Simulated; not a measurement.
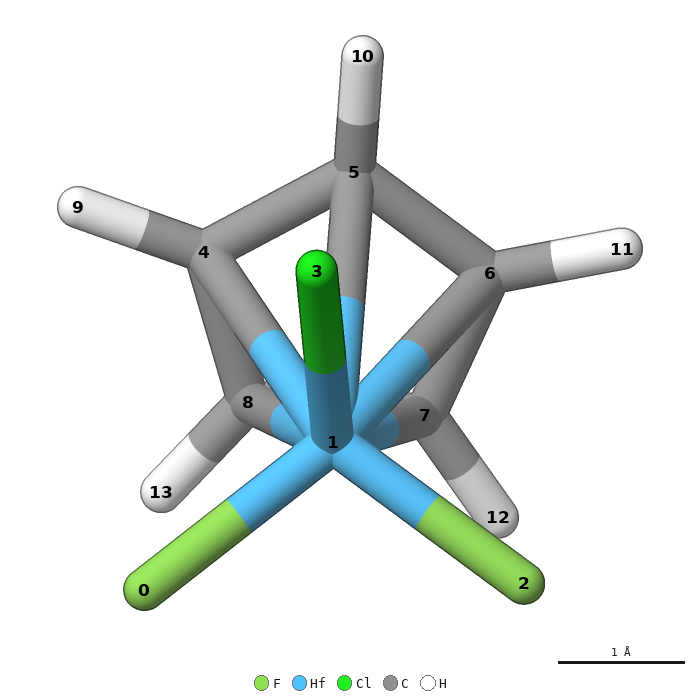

The structure as it stands in the input. Atoms are numbered from 0, in the order of the input.

Input file:

```yaml
crystal:
  periodic: [false, false, false]
  atoms:
    - {symbol: F, position_ang: [-2.650394, -0.804712, 0.068666]}
    - {symbol: Hf, position_ang: [-1.262166, 0.481043, 0.322968]}
    - {symbol: F, position_ang: [-1.416522, 1.015012, 2.149300]}
    - {symbol: Cl, position_ang: [-1.903403, 2.367651, -0.951343]}
    - {symbol: C, position_ang: [0.347393, -0.623197, -1.254632]}
    - {symbol: C, position_ang: [0.934284, 0.613361, -0.903489]}
    - {symbol: C, position_ang: [1.241250, 0.574590, 0.473156]}
    - {symbol: C, position_ang: [0.848173, -0.687566, 0.973218]}
    - {symbol: C, position_ang: [0.299239, -1.428743, -0.095887]}
    - {symbol: H, position_ang: [-0.018879, -0.897266, -2.233802]}
    - {symbol: H, position_ang: [1.093877, 1.449838, -1.566801]}
    - {symbol: H, position_ang: [1.676032, 1.377076, 1.051715]}
    - {symbol: H, position_ang: [0.929722, -1.014321, 1.999765]}
    - {symbol: H, position_ang: [-0.118617, -2.422757, -0.032845]}
basis:
  gaussian: {orbitals: def2-SVP}
magnetization: {spin_polarized: true, initial_magnetization: 0}
hamiltonian: {xc: {name: BLYP}, dispersion: d3bjatm}
md: {timestep: 0.5 fs, n_steps: 50, ensemble: nvt_langevin, temperature: 1500, initial_velocities: maxwell_boltzmann, friction: 0.01, seed: 250}
```

Command:

```sh
dft run in.yaml --threads 2 --pin off --events-out ev --progress --plain --max-ram 22528MiB --backend cuda --devices 0, --max-vram 18GiB
```

Output (its end):

```
mean field -24519.92923507 eV, -901.0907791840 hartree, gradient 1.7e-5 eV, S^2 0.000000; 1 other end points of the search recorded, 0 dependent functions left out
the calculation of the forces begins
reference -24519.92970428 eV, -901.0907964271 hartree; 41, 41 occupied and 132, 132 virtual orbitals, 1885 factors
md step    50: t =    25.00 fs  T =  1005.7 K  F+E_penalty+E_count = -24520.86102889 eV  E_kin = 1.819867 eV  (40 SCF iters, 3 dispersion substeps)
Total energy: -24520.86149810 eV, -901.1250392183 hartree
Atom 0 at    -2.587543    -0.932650     0.192461 Å, force    -0.731435    -0.050666    -0.129543 eV/Å
Atom 1 at    -1.286317     0.473593     0.312884 Å, force     0.592272     0.022722     2.038049 eV/Å
Atom 2 at    -1.150641     0.788125     2.271728 Å, force    -0.595550     0.259813    -0.940887 eV/Å
Atom 3 at    -1.880184     2.450426    -0.861911 Å, force    -0.173894     0.299346    -0.224197 eV/Å
Atom 4 at     0.147135    -0.721130    -1.275617 Å, force     1.837170     1.640557     1.060640 eV/Å
Atom 5 at     0.944580     0.448738    -0.923274 Å, force    -0.893333    -1.072038     2.293752 eV/Å
Atom 6 at     1.232594     0.393379     0.534094 Å, force     1.567468    -0.007216     1.710833 eV/Å
Atom 7 at     0.676713    -0.848597     1.122537 Å, force    -0.881126    -1.412303    -4.196132 eV/Å
Atom 8 at     0.121399    -1.517847    -0.147095 Å, force     0.273423    -0.450974     2.983855 eV/Å
Atom 9 at    -0.450723    -0.941424    -2.131305 Å, force    -0.100121    -0.080274    -1.308277 eV/Å
Atom 10 at     0.955868     1.314323    -1.521620 Å, force     0.690551     1.463321    -0.941686 eV/Å
Atom 11 at     1.996014     1.046934     1.248953 Å, force    -2.212486    -0.994320    -2.148712 eV/Å
Atom 12 at     0.406502    -1.362457     2.106105 Å, force     1.111569     1.166433    -0.852938 eV/Å
Atom 13 at    -0.364652    -2.472735    -0.239159 Å, force    -0.484509    -0.784400     0.655243 eV/Å
Dipole moment:     0.414393    -0.247863    -0.250294 e Å
```

Self-consistency was reached.

Time and hardware: the run behind this (14 atoms in its input) needed 2.9 min of wall time on one NVIDIA H100 GPU, with 2 threads of AMD EPYC 7R13. The host and GPU were shared with other jobs. The program was a development build.
